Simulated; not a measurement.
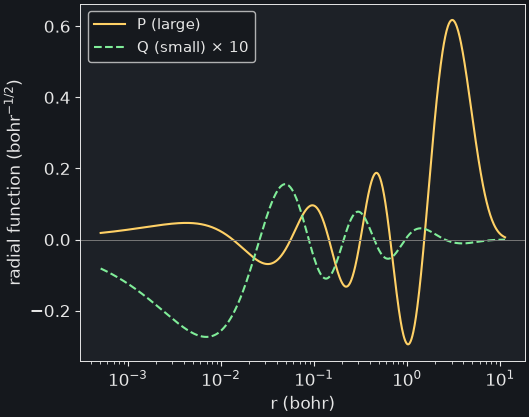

Es⁺ (Z = 99, 98 electrons); electrons: [Rn] 5f11 7s1 (open shells shared over both j by 2j + 1). Method: Dirac Kohn-Sham, PBEsol, spin-unpolarised, spherical densities, point nucleus; computed with the in-house radial solver.

```
Z 99
configuration [Rn] 5f11 7s1
relativity Dirac
functional pbe_sol,pbe_sol
spin unpolarised
j_filling average
nucleus point
c 137.035999084
```

The plot shows the large and small radial components of one occupied spinor.

Which spinor (n, l, j) is it?

Answer. It is 7s1/2. The spinor has κ = −1: the large component has l = 0 and 6 radial nodes (r = 0.0134, 0.0561, 0.145, 0.315, 0.659 and 1.53 bohr), the small one has l = 1. The small component carries 0.0047 % of the norm; ⟨r⟩ = 3.52 bohr and the eigenvalue is −9.47 eV. The nodes of P give n − l − 1 and its extent picks the shell; Q has as many nodes as P for κ < 0 and one more for κ > 0.

The run behind this took 0.23 s (wall time) on one thread (processor not recorded).
